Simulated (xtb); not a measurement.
**CH10PSi3: molecular dynamics (part 1 of 2)**

System: CH10PSi3, multiplicity 2.
Method: GFN2-xTB (xtb 6.7.1).

The geometry was optimised with GFN2-xTB.

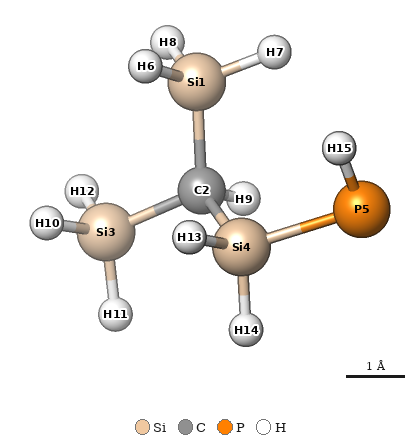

Fig. 1: The structure as given in the input (ball-and-stick view, seen at a tilt; atoms are numbered from 1 in the order of the input). Bond lengths as drawn: C–H 1.10 Å, C–Si 1.90 to 1.91 Å, H–P 1.39 Å, H–Si 1.46 to 1.47 Å and P–Si 2.23 Å.

The input (start.xyz)
```
15

Si    -0.946477     0.707597     1.331651
C     -0.194257    -0.495734     0.061788
Si     1.253431    -1.506832     0.773770
Si     0.279396     0.357395    -1.582437
P     -1.523226     1.236940    -2.547689
H      0.025113     1.754618     1.657151
H     -2.154063     1.327880     0.774481
H     -1.309922    -0.019736     2.549660
H     -0.983751    -1.213449    -0.184709
H      2.353454    -0.612870     1.136491
H      1.721125    -2.471825    -0.224349
H      0.801092    -2.235251     1.961886
H      1.316030     1.365913    -1.327621
H      0.812725    -0.630424    -2.528901
H     -1.450662     2.435778    -1.851184
```

File input.inp
```
$md
   temp=200
   time=0.2
   step=2
   dump=20
   hmass=1
   shake=0
   nvt=false
$end
```

Hardware: 1 thread of Intel Xeon @ 2.70GHz, 189 GiB of memory available, shared host.

Launch command:
```bash
xtb start.xyz --md --gfn 2 --chrg 0 -u 1 -I input.inp | tee out.txt
```

Log
```
* xtb version 6.7.1
   ID    Z sym.   atoms
    1   14 Si     1, 3, 4
    2    6 C      2
    3   15 P      5
    4    1 H      6-15

           -------------------------------------------------
          |                Calculation Setup                |
           -------------------------------------------------

          program call               : xtb start.xyz --md --gfn 2 --chrg 0 -u 1 -I input.inp
          coordinate file            : start.xyz
          omp threads                :                     1

           -------------------------------------------------
          |                 G F N 2 - x T B                 |
           -------------------------------------------------

      * Hamiltonian:
        H0-scaling (s, p, d)           1.850000    2.230000    2.230000
        zeta-weighting                 0.500000
      * Dispersion:
        s8                             2.700000
        a1                             0.520000
        a2                             5.000000
        s9                             5.000000
      * Repulsion:
        kExp                           1.500000    1.000000
        rExp                           1.000000
      * Coulomb:
        alpha                          2.000000
        third order                    shell-resolved
        anisotropic                    true
        a3                             3.000000
        a5                             4.000000
        cn-shift                       1.200000
        cn-exp                         4.000000
        max-rad                        5.000000

          ...................................................
          :                      SETUP                      :
          :.................................................:
          :  # basis functions                  54          :
          :  # atomic orbitals                  50          :
          :  # shells                           24          :
          :  # electrons                        31          :
          :  max. iterations                   250          :
          :  Hamiltonian                  GFN2-xTB          :
          :  restarted?                      false          :
          :  GBSA solvation                  false          :
          :  PC potential                    false          :
          :  electronic temp.          300.0000000     K    :
          :  accuracy                    1.0000000          :
          :  -> integral cutoff          0.2500000E+02      :
          :  -> integral neglect         0.1000000E-07      :
          :  -> SCF convergence          0.1000000E-05 Eh   :
          :  -> wf. convergence          0.1000000E-03 e    :
          :  Broyden damping             0.4000000          :
          :  net charge                          0          :
          :  unpaired electrons                  1          :
          ...................................................

 iter      E             dE          RMSdq      gap      omega  full diag
   1    -14.7980551 -0.147981E+02  0.684E+00    4.41       0.0  T
   2    -15.0142063 -0.216151E+00  0.279E+00    3.36       1.0  T
   3    -15.0197635 -0.555717E-02  0.234E+00    3.58       1.0  T
   4    -15.0266297 -0.686628E-02  0.854E-01    3.73       1.0  T
   5    -15.0265645  0.652100E-04  0.572E-01    3.77       1.0  T
   6    -15.0269192 -0.354647E-03  0.137E-01    3.77       1.0  T
   7    -15.0269747 -0.554705E-04  0.784E-02    3.75       1.0  T
   8    -15.0269826 -0.790244E-05  0.258E-02    3.75       1.0  T
   9    -15.0269839 -0.137054E-05  0.156E-02    3.76       1.7  T
  10    -15.0269839  0.114577E-08  0.947E-03    3.75       2.7  T
  11    -15.0269841 -0.201363E-06  0.421E-03    3.75       6.1  T
  12    -15.0269842 -0.393844E-07  0.173E-03    3.75      14.9  T
  13    -15.0269842 -0.178855E-08  0.953E-04    3.75      27.1  T
  14    -15.0269842 -0.494662E-10  0.563E-04    3.75      45.9  T

   *** convergence criteria satisfied after 14 iterations ***

         #    Occupation            Energy/Eh            Energy/eV
      -------------------------------------------------------------
         1        2.0000           -0.7588538             -20.6495
       ...           ...                  ...                  ...
        10        2.0000           -0.4318521             -11.7513
        11        2.0000           -0.4289835             -11.6732
        12        2.0000           -0.4215852             -11.4719
        13        2.0000           -0.4051754             -11.0254
        14        2.0000           -0.3960461             -10.7770
        15        2.0000           -0.3760414             -10.2326
        16        1.0000           -0.3405990              -9.2682 (HOMO)
        17                         -0.2026671              -5.5149 (LUMO)
        18                         -0.1969768              -5.3600
        19                         -0.1905374              -5.1848
        20                         -0.1803191              -4.9067
        21                         -0.1688704              -4.5952
       ...                                ...                  ...
        50                          1.0415229              28.3413
      -------------------------------------------------------------
                  HL-Gap            0.1379319 Eh            3.7533 eV
             Fermi-level           -0.3149766 Eh           -8.5709 eV

 SCC (total)                   0 d,  0 h,  0 min,  0.024 sec
 SCC setup                      ...        0 min,  0.000 sec (  0.915%)
 Dispersion                     ...        0 min,  0.000 sec (  0.388%)
 classical contributions        ...        0 min,  0.000 sec (  0.141%)
 integral evaluation            ...        0 min,  0.004 sec ( 15.466%)
 iterations                     ...        0 min,  0.012 sec ( 50.777%)
 molecular gradient             ...        0 min,  0.007 sec ( 31.077%)
 printout                       ...        0 min,  0.000 sec (  1.190%)

         :::::::::::::::::::::::::::::::::::::::::::::::::::::
         ::                     SUMMARY                     ::
         :::::::::::::::::::::::::::::::::::::::::::::::::::::
         :: total energy             -14.886477487478 Eh    ::
         :: gradient norm              0.000024106366 Eh/a0 ::
         :: HOMO-LUMO gap              3.753318413832 eV    ::
         ::.................................................::
         :: SCC energy               -15.026939469951 Eh    ::
         :: -> isotropic ES            0.035911556578 Eh    ::
         :: -> anisotropic ES          0.004992742040 Eh    ::
         :: -> anisotropic XC          0.008023529278 Eh    ::
         :: -> dispersion             -0.014361883200 Eh    ::
         :: repulsion energy           0.140461982473 Eh    ::
         :: add. restraining           0.000000000000 Eh    ::
         :: total charge               0.000000000000 e     ::
         :::::::::::::::::::::::::::::::::::::::::::::::::::::

           -------------------------------------------------
          |                Property Printout                |
           -------------------------------------------------

    * Orbital Energies and Occupations

         #    Occupation            Energy/Eh            Energy/eV
      -------------------------------------------------------------
         1        2.0000           -0.7588538             -20.6495
       ...           ...                  ...                  ...
         4        2.0000           -0.6193201             -16.8526
         5        2.0000           -0.5270966             -14.3430
         6        2.0000           -0.4540545             -12.3555
         7        2.0000           -0.4448382             -12.1047
         8        2.0000           -0.4393659             -11.9558
         9        2.0000           -0.4338704             -11.8062
        10        2.0000           -0.4318521             -11.7513
        11        2.0000           -0.4289835             -11.6732
        12        2.0000           -0.4215852             -11.4719
        13        2.0000           -0.4051754             -11.0254
        14        2.0000           -0.3960461             -10.7770
        15        2.0000           -0.3760414             -10.2326
        16        1.0000           -0.3405990              -9.2682 (HOMO)
        17                         -0.2026671              -5.5149 (LUMO)
        18                         -0.1969768              -5.3600
        19                         -0.1905374              -5.1848
        20                         -0.1803191              -4.9067
        21                         -0.1688704              -4.5952
        22                         -0.1686302              -4.5887
        23                         -0.1619426              -4.4067
        24                         -0.1615913              -4.3971
        25                         -0.1554510              -4.2300
        26                         -0.1345060              -3.6601
        27                         -0.0810871              -2.2065
       ...                                ...                  ...
        50                          1.0415229              28.3413
      -------------------------------------------------------------
                  HL-Gap            0.1379319 Eh            3.7533 eV
             Fermi-level           -0.3149766 Eh           -8.5709 eV

     #   Z          covCN         q      C6AA      α(0)
     1  14 Si       3.749     0.458    98.009    18.948
     2   6 C        3.545    -0.312    28.362     7.796
     3  14 Si       3.760     0.453    98.087    18.954
     4  14 Si       3.764     0.459    97.936    18.939
     5  15 P        1.907    -0.243   192.063    26.181
     6   1 H        0.918    -0.114     6.092     3.860
     7   1 H        0.917    -0.111     5.978     3.824
     8   1 H        0.918    -0.112     5.987     3.827
     9   1 H        0.924     0.004     2.997     2.707
    10   1 H        0.918    -0.113     6.032     3.841
    11   1 H        0.918    -0.111     5.952     3.816
    12   1 H        0.918    -0.107     5.827     3.775
    13   1 H        0.917    -0.099     5.529     3.678
    14   1 H        0.917    -0.102     5.644     3.716
    15   1 H        0.977     0.050     2.316     2.378

 Mol. C6AA /au·bohr⁶  :       5062.368556
 Mol. C8AA /au·bohr⁸  :     211339.244769
 Mol. α(0) /au        :        126.240076

Wiberg/Mayer (AO) data.
largest (>0.10) Wiberg bond orders for each atom

 ---------------------------------------------------------------------------
     #   Z sym  total        # sym  WBO       # sym  WBO       # sym  WBO
```

Run time: the xtb run behind this (15 atoms in its input) took 2 s of wall time on one thread of Intel Xeon at 2.7 GHz. The machine was shared with other jobs, which can slow a run.
